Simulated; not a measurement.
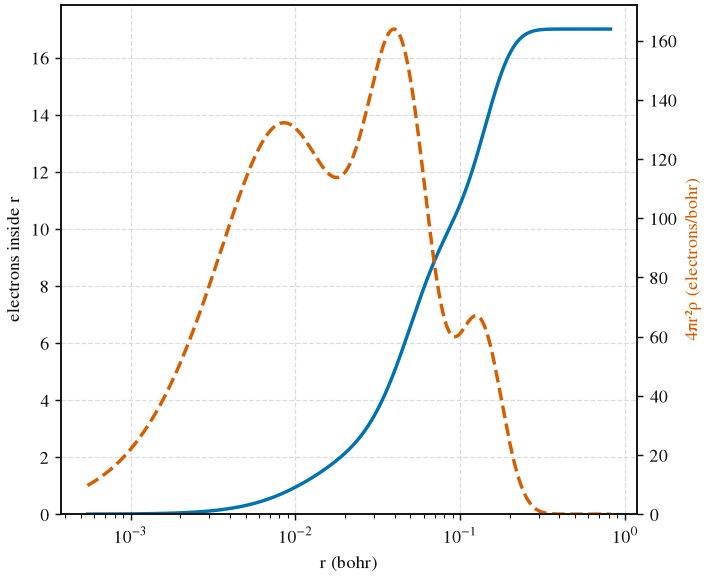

System: the U⁷⁵⁺ ion, configuration [Ne] 3s2 3p5. All numbers are computed, not measured: scalar-relativistic Kohn-Sham, r2SCAN, spin-unpolarised, spherical densities, finite nucleus (the in-house radial solver).

The plot shows the number of electrons inside radius r (solid) and the radial density 4πr²ρ (dashed).

Q: What does the plot show?

Answer: The count levels off at 17 electrons. Half of them lie within 0.0658 bohr, 90 % within 0.174 bohr and 99 % within 0.253 bohr. The radial density has minima at 0.0178 and 0.0930 bohr, where the count stands at 1.9 and 10.4; these part the shells that the density resolves.

Timing: the run behind this needed 0.06 s on one thread (processor not recorded).
